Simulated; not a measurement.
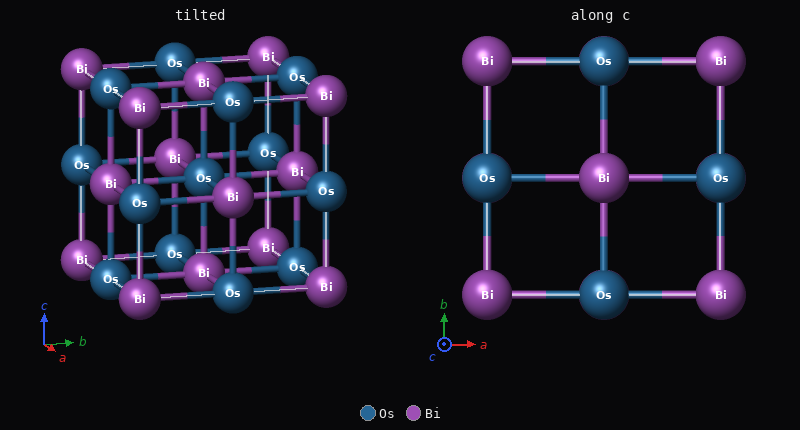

An orthographic ball-and-stick view of the structure, slightly off an axis and along the c axis. One conventional unit cell is framed, with atoms on its boundary repeated.

BiOs, rock salt (NaCl type), space group Fm-3m (No. 225), a = 5.592 Å, b = 5.592 Å, c = 5.592 Å, α = 90.00°, β = 90.00°, γ = 90.00°. The cell started as a structure type filled with these elements by a generator (whether the compound takes this form wasn't checked). Earlier steps of the study, as a rule a relaxation of our own, may have changed the cell and positions, so they can lie some per cent off the listed ones. A calculation with the program used it as input.

This one geometry was computed with an electronic-structure code (DFT, plane waves, PAW) at five levels of theory: PBE, PBE with spin-orbit coupling, PBEsol, LDA and r2SCAN.

Which level gives the highest pressure at this volume, and what does that say about its equilibrium volume?

Answer. Highest: PBE with spin-orbit coupling (1.7 GPa), which points to the largest equilibrium volume. Lowest, with the smallest volume: LDA (-8.2 GPa). Levels within 0.5 GPa of each other can't be told apart.

How does the band gap change with the level of theory?

Answer. All levels give a metal.

Collect the results in a table.

Answer.
| level | cutoff (eV) | k-mesh of the run's cell | gap (eV) | pressure (GPa) |
| --- | --- | --- | --- | --- |
| PBE | 420 | 10×10×10 | metal | 0.0 |
| PBE with spin-orbit coupling | 420 | 10×10×10 | metal | 1.7 |
| PBEsol | 420 | 10×10×10 | metal | -5.5 |
| LDA | 420 | 10×10×10 | metal | -8.2 |
| r2SCAN | 500 | 10×10×10 | metal | -3.4 |

Gaps are taken on the k-mesh, the band path or extra points of each run.

Wall-clock times with 2 atoms in the input: LDA single point, 1.3 s; PBEsol single point, 1.4 s; r2SCAN single point, 3.1 s; PBE single point with spin-orbit coupling, 9.8 s; PBE single point, 10 s. They ran on 2 threads of Arm Neoverse V2. Launch command: `dft run input.yaml --threads 2 --pin off --max-ram 2662MiB --backend cpu --events-out ev --progress --plain --runs-dir out`. Each time covers all that its run computed. The hosts were shared, so the times are rough. The program was a development build.
